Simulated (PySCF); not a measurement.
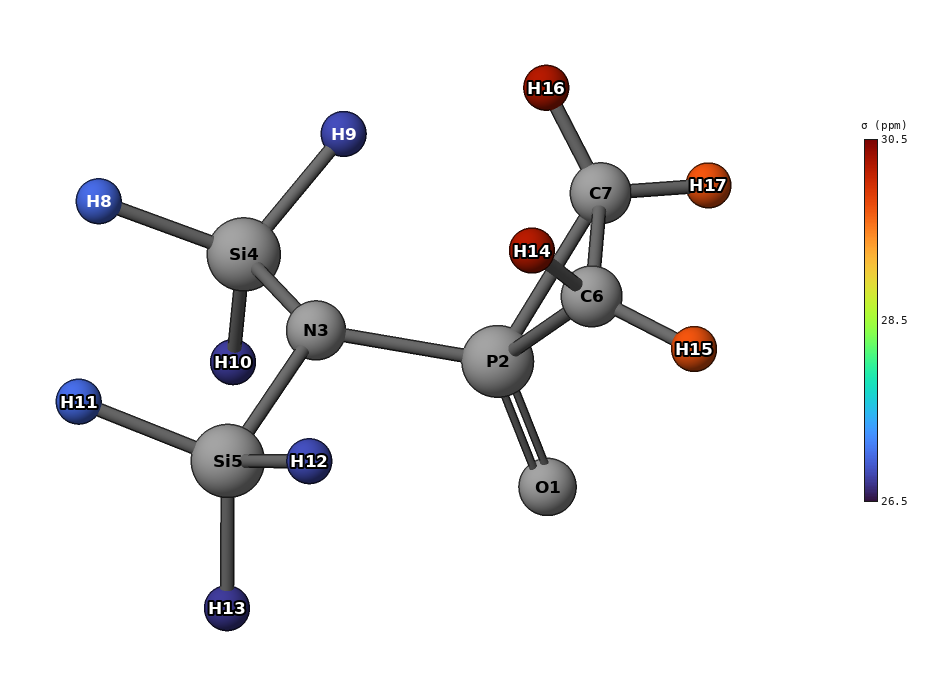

Atoms are coloured by their isotropic NMR shieldings (H only, the others grey). The computed structure is the end point of a GFN2-xTB optimisation. No frequency run is at hand to confirm it as a minimum. Method: GIAO PBE0/pcSseg-1 NMR shielding, non-relativistic, gas phase (PySCF 2.14.0).

Question: Which H atom is the most shielded (lowest chemical shift)?

Answer: H16 (30.21 ppm).

Question: Which H atom is the least shielded (highest chemical shift)?

Answer: H13 (26.73 ppm).

Question: How wide is the range of H shifts?

Answer: 3.48 ppm.

List the isotropic NMR shieldings of the H atoms.

```
atom  σ (ppm)
  H8    26.99
  H9    26.81
 H10    26.74
 H11    27.01
 H12    26.84
 H13    26.73
 H14    30.19
 H15    29.74
 H16    30.21
 H17    29.74
```

The geometry is semi-empirical. Around P, Si such bond lengths and angles can be off by a tenth of an ångström or more and by several degrees, and values that hang on the shape move with them.

The PBE0/pcSseg-1 NMR shielding run behind this (17 atoms in its input) took 86 s of wall time on one thread (processor not recorded).
